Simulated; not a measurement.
Input

```
crystal:
  periodic: [false, false, false]
  atoms:
    - {symbol: C, position_ang: [0.247096, -1.783529, 0.180384]}
    - {symbol: P, position_ang: [2.456662, -0.392485, 1.836582]}
    - {symbol: Si, position_ang: [2.221017, -2.048398, 0.385166]}
    - {symbol: Si, position_ang: [0.669693, -0.084653, 0.727123]}
    - {symbol: H, position_ang: [-0.223142, -1.994939, -0.790992]}
    - {symbol: H, position_ang: [-0.199016, -2.396921, 0.976726]}
    - {symbol: H, position_ang: [0.375918, 1.076963, -0.175437]}
basis:
  gaussian:
    orbitals: def2-TZVPD
hamiltonian:
  xc: pbe0
output: {forces: true, orbitals: {seedname: orbitals}}
```

Launched as:

```sh
dft run input.yaml --threads 2 --pin off --max-ram 4350MiB --events-out events.jsonl --progress --plain --runs-dir runs
```

Geometry: PBE0-D3(BJ)/def2-SVP.

All numbers below come from isolated molecule in a Gaussian basis; Kohn-Sham density functional theory, functional PBE0.

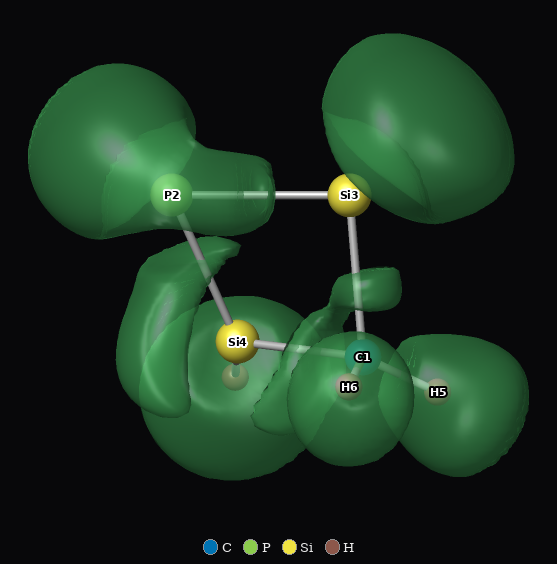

CH3PSi2. Isosurface of the ELF at 0.8 (green), seen at an oblique angle. Core shells and regions of very low density are left out.

Question: What do the ELF domains correspond to?

Answer: The ELF exceeds this value in one region between bonded C–Si atoms (shared pairs), three regions around hydrogen nuclei, one region on P in which the atom's valence shell and bonds are merged, one region on Si in which the atom's valence shell and bonds are merged and one lobe on Si, pointing away from the bonds (lone pairs). Profiles from the grid: C–Si (1.83 Å): the ELF peaks at about 0.95 between the atoms: a covalent bond. Si–P (2.13 Å): the ELF peaks at about 0.85 between the atoms (a covalent bond).

Timing: the run behind this (7 atoms in its input) needed 6.3 s (wall time) on 2 threads of Intel Xeon Platinum 8259CL (Skylake/Cascade Lake). The host was shared with other jobs. The program was a development build.
